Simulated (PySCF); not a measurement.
## Geometry relaxation, with input and output: C$_{4}$H$_{9}$O (charge +1)

System: C$_{4}$H$_{9}$O, charge +1, SMILES CC(C)C=[OH+].
Method: PBE0-D3(BJ)/def2-SVP geometry optimisation, gas phase (PySCF 2.14.0).

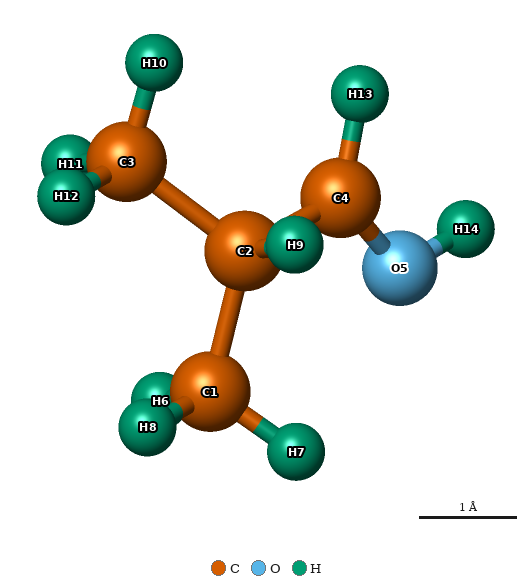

*The structure as given in the input (ball-and-stick view, seen at a tilt; atoms are numbered from 1 in the order of the input).*

Bond lengths as drawn: C–C 1.45 to 1.54 Å, C–H 1.09 to 1.11 Å, C–O 1.26 Å and H–O 0.98 Å.

Input file:
```
{"job": {"xc": "PBE0", "basis": "def2-SVP", "d3": "d3bj", "grid": 1, "kind": "geom"}, "charge": 1, "multiplicity": 1}
C     -0.577700     1.356266     0.144787
C     -0.226802    -0.050616    -0.319648
C     -1.314248    -1.098673    -0.010539
C      1.092517    -0.504924     0.072992
O      1.918963     0.275013     0.619039
H     -0.676565     1.384514     1.227082
H      0.187445     2.070648    -0.146978
H     -1.522608     1.666957    -0.289720
H     -0.148208    -0.047507    -1.426941
H     -1.046727    -2.084597    -0.379096
H     -1.476252    -1.153929     1.062048
H     -2.244443    -0.796658    -0.480833
H      1.349132    -1.551005    -0.119171
H      2.808949    -0.062815     0.846037
```

The first line tells a small driver script what to run in PySCF; the rest is the geometry in Å.

Hardware: 1 CPU thread, shared host.

Launched with:
```bash
OMP_NUM_THREADS=1 python <driver script> task.json out
```

The program's output:
```
step   0  E = -232.33714242  max force = 0.010252
step   1  E = -232.33878300  max force = 0.002616
step   2  E = -232.33892551  max force = 0.002133
step   3  E = -232.33903573  max force = 0.003120
step   4  E = -232.33901166  max force = 0.003662
step   5  E = -232.33917865  max force = 0.002246
step   6  E = -232.33920613  max force = 0.001194
step   7  E = -232.33921590  max force = 0.000349
optimisation converged
```

Trajectory as extended XYZ (Å, eV, eV/Å), 8 frames, from step=0 to step=7:
```
14
Properties=species:S:1:pos:R:3:forces:R:3 step=0 energy=-6322.21567
C    -0.5777    1.3563    0.1448    0.2942  -0.3549  -0.1493
C    -0.2268   -0.0506   -0.3196   -0.4194   0.4926   0.3387
C    -1.3142   -1.0987   -0.0105    0.5272   0.1398   0.0588
C     1.0925   -0.5049    0.0730   -0.2486   0.0704  -0.0386
O     1.9190    0.2750    0.6190   -0.0994   0.1928   0.0139
H    -0.6766    1.3845    1.2271   -0.0645   0.0243   0.4580
H     0.1875    2.0707   -0.1470    0.2454   0.3415  -0.1075
H    -1.5226    1.6670   -0.2897   -0.3621   0.0903  -0.1895
H    -0.1482   -0.0475   -1.4269    0.2439  -0.0969  -0.3111
H    -1.0467   -2.0846   -0.3791    0.0557  -0.4708  -0.1713
H    -1.4763   -1.1539    1.0620   -0.1100  -0.0509   0.4554
H    -2.2444   -0.7967   -0.4808   -0.3227   0.1600  -0.2256
H     1.3491   -1.5510   -0.1192    0.3993  -0.2877  -0.0019
H     2.8089   -0.0628    0.8460   -0.1391  -0.2504  -0.1301
14
Properties=species:S:1:pos:R:3:forces:R:3 step=1 energy=-6322.26031
C    -0.5760    1.3714    0.1884   -0.0475   0.0928   0.0325
C    -0.2720   -0.0532   -0.2373    0.1345  -0.0834  -0.0420
C    -1.3308   -1.0983    0.1283   -0.0713  -0.0382  -0.0221
C     1.0825   -0.5086    0.0042    0.0377   0.0155   0.0091
O     2.0048    0.3041    0.3024   -0.0099  -0.0601  -0.0020
H    -0.6689    1.4291    1.2840    0.0068  -0.0074  -0.0205
H     0.1949    2.0850   -0.1323   -0.0051  -0.0154  -0.0199
H    -1.5359    1.6836   -0.2455    0.0307  -0.0074   0.0111
H    -0.1852   -0.0916   -1.3647   -0.0237   0.0072   0.0185
H    -1.0767   -2.1053   -0.2355   -0.0017   0.0162   0.0027
H    -1.4736   -1.1408    1.2175    0.0218   0.0209   0.0042
H    -2.2868   -0.8068   -0.3280    0.0305  -0.0240   0.0239
H     1.3525   -1.5728   -0.1272   -0.0737   0.0425  -0.0433
H     2.8968   -0.0940    0.3445   -0.0291   0.0408   0.0477
14
Properties=species:S:1:pos:R:3:forces:R:3 step=2 energy=-6322.26419
C    -0.5744    1.3737    0.1837   -0.0084   0.0095   0.0150
C    -0.2718   -0.0523   -0.2459    0.0580   0.0272  -0.1097
C    -1.3267   -1.1005    0.1274   -0.0169  -0.0275   0.0238
C     1.0806   -0.5085   -0.0070    0.0184   0.0376   0.0909
O     1.9962    0.2995    0.3215   -0.0444  -0.0460   0.0279
H    -0.6572    1.4310    1.2795    0.0082   0.0021  -0.0009
H     0.1940    2.0855   -0.1459   -0.0001  -0.0042  -0.0107
H    -1.5368    1.6858   -0.2422    0.0003  -0.0046  -0.0003
H    -0.1929   -0.0866   -1.3733   -0.0375  -0.0080   0.0118
H    -1.0728   -2.1069   -0.2366    0.0022   0.0003  -0.0005
H    -1.4553   -1.1389    1.2186    0.0066   0.0018   0.0007
H    -2.2881   -0.8142   -0.3178    0.0054   0.0047  -0.0023
H     1.3434   -1.5707   -0.1545    0.0061   0.0065  -0.0382
H     2.8872   -0.0949    0.3916    0.0021   0.0007  -0.0075
14
Properties=species:S:1:pos:R:3:forces:R:3 step=3 energy=-6322.26719
C    -0.5762    1.3775    0.1754    0.0230  -0.0688   0.0038
C    -0.2711   -0.0485   -0.2584   -0.0136   0.1604  -0.1218
C    -1.3193   -1.1029    0.1250    0.0282  -0.0139   0.0678
C     1.0780   -0.5045   -0.0112    0.0290  -0.0576   0.0414
O     1.9866    0.2866    0.3688   -0.0739   0.0456   0.0258
H    -0.6452    1.4361    1.2716    0.0050   0.0140   0.0125
H     0.1867    2.0892   -0.1669    0.0041   0.0104   0.0009
H    -1.5433    1.6852   -0.2408   -0.0236   0.0025  -0.0032
H    -0.2035   -0.0795   -1.3855   -0.0227  -0.0330   0.0310
H    -1.0627   -2.1087   -0.2379    0.0024  -0.0103  -0.0049
H    -1.4331   -1.1362    1.2180   -0.0121  -0.0163  -0.0048
H    -2.2860   -0.8233   -0.3103   -0.0171   0.0236  -0.0211
H     1.3390   -1.5601   -0.1964    0.0520  -0.0274  -0.0154
H     2.8758   -0.1089    0.4477    0.0193  -0.0293  -0.0120
14
Properties=species:S:1:pos:R:3:forces:R:3 step=4 energy=-6322.26653
C    -0.5676    1.3762    0.1643    0.0573  -0.1274  -0.0168
C    -0.2682   -0.0483   -0.2813   -0.1618   0.0784  -0.1555
C    -1.3113   -1.1062    0.1215    0.0378   0.0059   0.0726
C     1.0753   -0.5123   -0.0226   -0.1449   0.1545  -0.0014
O     1.9395    0.2818    0.4384    0.1883  -0.0452   0.0487
H    -0.6098    1.4362    1.2616    0.0023   0.0185   0.0184
H     0.1872    2.0865   -0.1983   -0.0061   0.0221   0.0151
H    -1.5436    1.6827   -0.2308   -0.0356  -0.0002  -0.0014
H    -0.2226   -0.0786   -1.4065   -0.0210  -0.0505   0.0326
H    -1.0593   -2.1126   -0.2427   -0.0032  -0.0124  -0.0098
H    -1.4049   -1.1354    1.2166   -0.0241  -0.0242  -0.0077
H    -2.2839   -0.8262   -0.2992   -0.0332   0.0217  -0.0245
H     1.3585   -1.5513   -0.2609    0.0956  -0.0125   0.0296
H     2.8364   -0.0906    0.5389    0.0487  -0.0288   0.0001
14
Properties=species:S:1:pos:R:3:forces:R:3 step=5 energy=-6322.27108
C    -0.5758    1.3780    0.1592    0.0306  -0.0681  -0.0104
C    -0.2691   -0.0425   -0.2889   -0.0261   0.1155  -0.0714
C    -1.3057   -1.1057    0.1231    0.0336  -0.0132   0.0455
C     1.0784   -0.5001   -0.0255   -0.0611  -0.0649   0.0008
O     1.9514    0.2721    0.4571    0.0421   0.0480   0.0343
H    -0.6093    1.4403    1.2569   -0.0010   0.0068   0.0058
H     0.1694    2.0959   -0.2094   -0.0056   0.0149   0.0078
H    -1.5585    1.6758   -0.2277   -0.0145   0.0047   0.0055
H    -0.2311   -0.0803   -1.4124   -0.0123  -0.0334   0.0163
H    -1.0513   -2.1118   -0.2409   -0.0068  -0.0035  -0.0092
H    -1.3987   -1.1352    1.2182   -0.0094  -0.0087  -0.0050
H    -2.2802   -0.8284   -0.2974   -0.0088   0.0114  -0.0133
H     1.3658   -1.5367   -0.2736    0.0300  -0.0021   0.0057
H     2.8405   -0.1195    0.5604    0.0094  -0.0075  -0.0124
14
Properties=species:S:1:pos:R:3:forces:R:3 step=6 energy=-6322.27183
C    -0.5774    1.3772    0.1556    0.0075  -0.0242  -0.0063
C    -0.2688   -0.0404   -0.2959    0.0107   0.0614  -0.0208
C    -1.3016   -1.1062    0.1238    0.0085  -0.0126   0.0218
C     1.0790   -0.4974   -0.0271   -0.0110  -0.0386  -0.0071
O     1.9477    0.2709    0.4712   -0.0017   0.0264   0.0116
H    -0.6030    1.4391    1.2537   -0.0008   0.0007   0.0020
H     0.1606    2.1007   -0.2167   -0.0027   0.0039   0.0011
H    -1.5650    1.6714   -0.2223   -0.0053   0.0024   0.0045
H    -0.2382   -0.0853   -1.4181   -0.0019  -0.0148   0.0060
H    -1.0485   -2.1123   -0.2415   -0.0035   0.0008  -0.0069
H    -1.3924   -1.1356    1.2189   -0.0019  -0.0022  -0.0019
H    -2.2771   -0.8287   -0.2954   -0.0028   0.0023  -0.0022
H     1.3737   -1.5302   -0.2830    0.0071  -0.0014   0.0027
H     2.8367   -0.1214    0.5758   -0.0023  -0.0041  -0.0045
14
Properties=species:S:1:pos:R:3:forces:R:3 step=7 energy=-6322.27209
C    -0.5793    1.3766    0.1500   -0.0075   0.0100  -0.0018
C    -0.2680   -0.0376   -0.3063    0.0179   0.0030   0.0042
C    -1.2949   -1.1078    0.1248   -0.0012  -0.0089   0.0012
C     1.0796   -0.4938   -0.0319   -0.0029  -0.0124   0.0006
O     1.9377    0.2694    0.4925   -0.0039   0.0028   0.0023
H    -0.5926    1.4381    1.2485   -0.0001  -0.0019  -0.0012
H     0.1494    2.1058   -0.2297   -0.0007  -0.0015  -0.0021
H    -1.5733    1.6658   -0.2152    0.0016  -0.0006   0.0016
H    -0.2476   -0.0893   -1.4268    0.0023   0.0006  -0.0037
H    -1.0431   -2.1132   -0.2431   -0.0012   0.0019  -0.0033
H    -1.3785   -1.1369    1.2204    0.0035   0.0008   0.0011
H    -2.2735   -0.8315   -0.2887    0.0017  -0.0002   0.0036
H     1.3838   -1.5209   -0.2998   -0.0063   0.0024  -0.0024
H     2.8259   -0.1230    0.6042   -0.0033   0.0040   0.0001
```

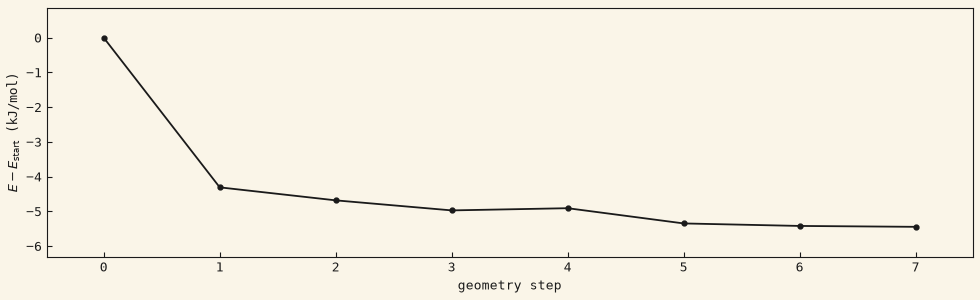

*Progress of the relaxation, step by step (steps are counted from 0).*

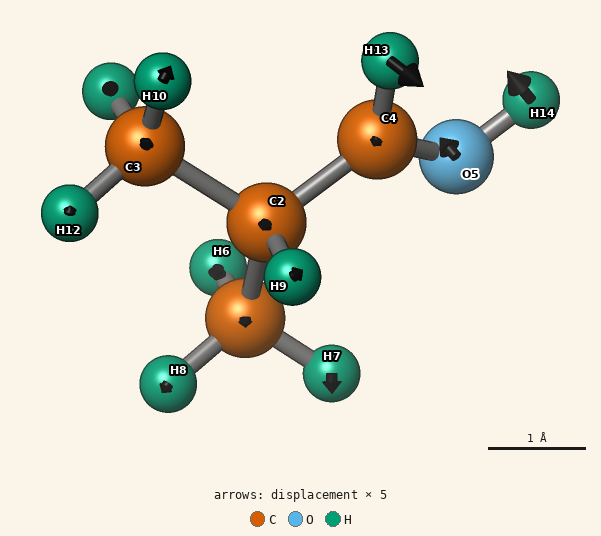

*The starting structure with the displacements as black arrows, magnified 5 times (ball-and-stick view, seen at a tilt). The two geometries are laid on each other by the best rigid fit.*

H13 moves most after the best rigid fit: 0.10 Å. By element the largest moves are H 0.10 Å, O 0.06 Å, C 0.02 Å. Distances before and after: C1–H6 1.087 → 1.100 Å, C2–H9 1.110 → 1.122 Å, C1–C2 1.523 → 1.518 Å. Among the angles that change: C4–O5–H14 118.9° → 115.0°, C4–C2–H9 101.9° → 99.1°, O5–C4–H13 120.9° → 118.4°. After 7 geometry steps the energy has fallen by 5.44 kJ/mol. The largest force component goes from 0.53 to 0.018 eV/Å. (Atoms are counted from 1 in the order of the input.)

Summary:

| quantity | value |
| --- | --- |
| outcome | converged |
| total energy | −232.339216 hartree |
| point group | C1 |
| wall time | 49 s |
| peak memory | 0.6 GiB |

Hardware used: one thread of Arm Neoverse N1. The machine was shared with other jobs.
